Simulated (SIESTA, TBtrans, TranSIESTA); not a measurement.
# Transport through 4 layers of NaF(001) between Nb(100) leads (relaxed at zero bias, lead layers held), part 4 of 4

Which level of theory is enough for the transmission of 4 layers of NaF(001) between Nb(100) leads (relaxed at zero bias, lead layers held)? The current runs along the third cell vector; the first and last atoms are layers of the leads.

SIESTA 5.4.2, TranSIESTA 5.4.2 and TBtrans 5.4.2; PBE, numerical atomic orbitals (DZP), PseudoDojo norm-conserving files converted to PSML; other levels are named step by step (the session's first sound run).

So far, conductance (G₀): step 6 (T(E) at 0 V) 8.2e-4; step 8 (case basis SZP, periodic cell) 0.00139; step 10 (LDA PseudoDojo norm-conserving, case functional LDA, periodic …) 0.00503.

### 12. T(E) at 0 V (run 3)

This step: PBE, numerical atomic orbitals (DZP), PseudoDojo norm-conserving files converted to PSML; Hamiltonian of the periodic cell between leads' self-energies (TBtrans 5.4.2).

Contents of TBT.fdf:

```
TS.Voltage 0 eV
TBT.HS DEV.TSHS
%block TBT.k
  32 0 0 0.0
  0 32 0 0.0
  0 0 1 0.0
%endblock TBT.k
%block TBT.Contour.line
  from -0.62 eV to 0.62 eV
  delta 0.04 eV
  method mid-rule
%endblock TBT.Contour.line
TBT.T.Bulk true
TBT.DOS.Gf true
TBT.T.Eig 0
TBT.Elecs.Eta 0.0001 eV
%include DEV.fdf
```

Started as:

```
$ OMP_NUM_THREADS=1 mpirun -n 4 tbtrans TBT.fdf > dense.tbt0.out
```

The program printed:

```text
[set-up: chosen lines alone; mixer, timer, moment and ruler lines and repeats of a warning are left out throughout]
                           *  WELCOME TO TBtrans  *
reinit: Reading from file TBT.fdf
reinit: System Label: DEV
tbt: Number of transport k-points = 514
tbt: Electronic temperature (reference)             =  300.0000 K
tbt: No applied bias
tbt:           >> Electrodes <<
tbt: >> Left
tbt:   Chemical shift                               =    0.000000 eV
tbt:   Electronic temperature                       =  300.000000 K
[...]
tbt:   Chemical shift                               =    0.000000 eV
tbt:   Electronic temperature                       =  300.000000 K
tbt:   Electrode self-energy imaginary Eta          =  0.1000E-03 eV
ts:              >> TBtrans contour <<
 Left principal cell is perfect!
 Right principal cell is perfect!
Region (12): [A]-device
  [ 5 -- 16 ]
  [ 1 -- 4 ]
  [ 17 -- 20 ]
  [ 12 -- 16 ]
Region (3): [TRI] device region
tbt: [memory] sum of electrode and sparse: 8.569 MB
tbt: Estimated file size of DEV.TBT.nc: 19.411 MB
[...]
Currents (ensure entire Fermi function window):
Left -> Right, V [V] / I [A]:  0.00000     V /  0.00000     A
Left -> Right, V [V] / P [W]:  0.00000     V /  0.00000     W
```

It took 3.6 min on 4 MPI ranks of Arm Neoverse V2, shared host; peak memory 0.21 GiB.

One spin. Transmission against energy, zero at the Fermi level:

```
energy (eV)  transmission
     -0.600       0.00632
     -0.520       0.00708
     -0.440        4.5e-4
     -0.400        1.2e-4
     -0.320        8.3e-4
     -0.240        9.4e-4
     -0.160        3.3e-4
     -0.120        3.3e-4
     -0.040        4.6e-4
      0.000        5.9e-4
      0.040        8.9e-4
      0.120       0.00194
      0.160       0.00386
      0.240        0.0126
      0.320        0.0262
      0.400       0.00964
      0.440        0.0125
      0.520        0.0260
      0.600        0.0244
```

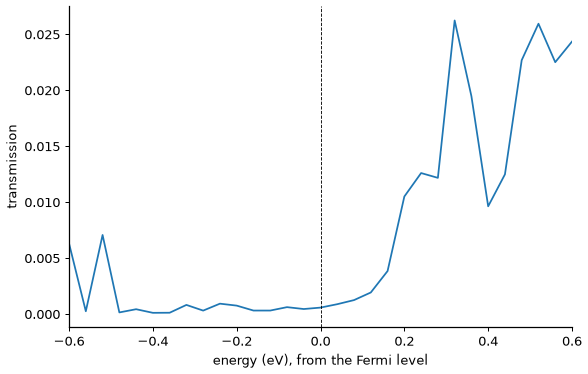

Transmission against energy.

The conductance is 7.2e-4 G0, 12 % under that of the case periodic cell. That is a thermal mean; T at the Fermi level itself gives 5.9e-4 G0, and T(E) is not smooth near it. The layers next to the electrodes carry up to 2.8 times the density of states of their neighbours, as a mean over the energy window, which a clean join to the bulk electrodes would not give, so these densities of states aren't the junction's own. In two junctions of this kind that were run again with their own Hamiltonian in the electrode layers, the excess vanished and the conductance moved by 4 and 5 % (one of them with a smaller broadening too); single k-points can move more. Per area that is a resistance of 1.99 Ω µm².

### 13. Levels compared

This step: transmission of one junction over levels of basis, functional and code, with cost (SIESTA post-processed).

The levels are set side by side. They share one geometry, unless a row names other leads, so they differ by the settings that each row names.

Times from shared hosts. Ladder, by row:

```
                                 level  program  T at E_F, sum over listed spins  conductance (G0)  r.m.s. of T(E) from the first row  core-minutes, all zero-bias steps
                         periodic cell  TBtrans                          7.87e-4           8.17e-4                                  0                              11.83
              basis SZP, periodic cell  TBtrans                           0.0012          0.001392                           0.004369                               5.63
         functional LDA, periodic cell  TBtrans                         0.003315          0.005033                            0.01275                              12.63
periodic cell, transverse k mesh 32×32  TBtrans                          5.91e-4           7.15e-4                           0.003517                              22.03
```

1e-10 stands for smaller values and for energies where a level's lead has no channel. Table of transmission by energy, zero at the Fermi level:

```
energy (eV)  periodic cell  basis SZP, periodic cell  functional LDA, periodic cell  periodic cell, transverse k mesh …
     -0.600         3.1e-4                    9.4e-5                         6.2e-4                             0.00632
     -0.480         9.5e-5                    5.9e-5                         1.9e-4                              1.6e-4
     -0.400         1.5e-4                   0.00162                         1.7e-4                              1.2e-4
     -0.280         1.7e-4                    2.9e-4                         3.2e-4                              3.2e-4
     -0.160         3.0e-4                    5.9e-4                         6.3e-4                              3.3e-4
     -0.040         5.0e-4                    7.0e-4                        0.00192                              4.6e-4
      0.000         7.9e-4                   0.00120                        0.00331                              5.9e-4
      0.040        0.00111                   0.00174                         0.0139                              8.9e-4
      0.160        0.00422                   0.00448                         0.0192                             0.00386
      0.200         0.0170                   0.00862                         0.0156                              0.0105
      0.280         0.0116                   0.00767                         0.0356                              0.0122
      0.320         0.0160                    0.0236                         0.0379                              0.0262
      0.400        0.00513                   0.00827                         0.0180                             0.00964
      0.480         0.0244                    0.0238                         0.0480                              0.0227
      0.600         0.0316                    0.0408                         0.0543                              0.0244
```

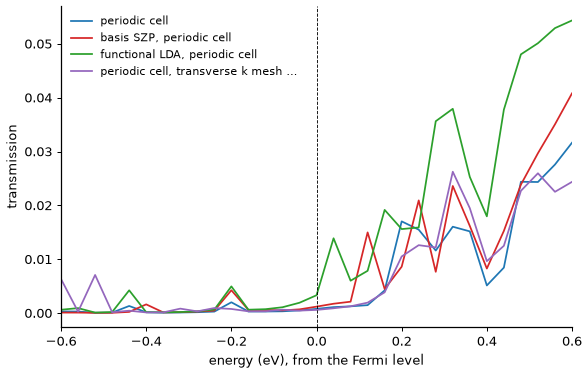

Transmission against energy.

### 14. What came out

```json
{"conductance, periodic cell": "8.2e-4 G₀", "conductance, basis SZP, periodic cell": "0.00139 G₀", "conductance, functional LDA, periodic cell": "0.00503 G₀", "conductance, periodic cell, transverse k mesh 32×32": "7.2e-4 G₀", "largest force component left on a free atom in the relaxation shown, at its settings": "0.0254 eV/Å"}
```

In words: The conductance is 8.2e-4 G0 by periodic cell and spans 7.2e-4 (periodic cell, transverse k mesh 32×32) to 0.00503 G0 (functional LDA, periodic cell) over the 4 levels of the ladder counted here; side tests aren't counted. So the choice decides the result. In the case periodic cell the junction passes 0.030 % of what the lead's channels allow, which is tunnelling. Among rungs that give a conductance the cost spans 5.6 to 22 core-minutes on shared hosts, where costs within about 30 % count as alike and the number of cycles enters too; no other level comes within 10 % of the conductance by periodic cell. In the case functional LDA, periodic cell T(E) doesn't run one way near the Fermi level; it lies from 0.0011 to 0.014 within 0.08 eV. T(E) is not on one transverse mesh throughout (16×16 and 32×32), so differences between cases hold the meshes' errors too. The join to the bulk electrodes is poor in 3 of the transmission runs shown, as the density of states beside them shows, so differences of a few per cent between cases aren't significant. The barrier is strained to the lead's lattice, with one termination and registry; semilocal functionals give it too small a gap. Of the session's 16 records, 4 are not shown: repeated electrode runs and relaxations, cycles of the same form as earlier ones, some side tests of settings, or summaries that rest on unsound runs.

[Logs are printed without paths, hosts, clocks, repeated set-up lines and the standing remarks that a program may print on its own settings, such as how far it seeks lower states.]

[Hosts, paths, dates, database ids (printed as entryN), source tags and the programs' standing remarks are cut or masked in the printed files.]

[The hand estimate by Mott's formula is printed only where it lies within 25 % of the full integral.]
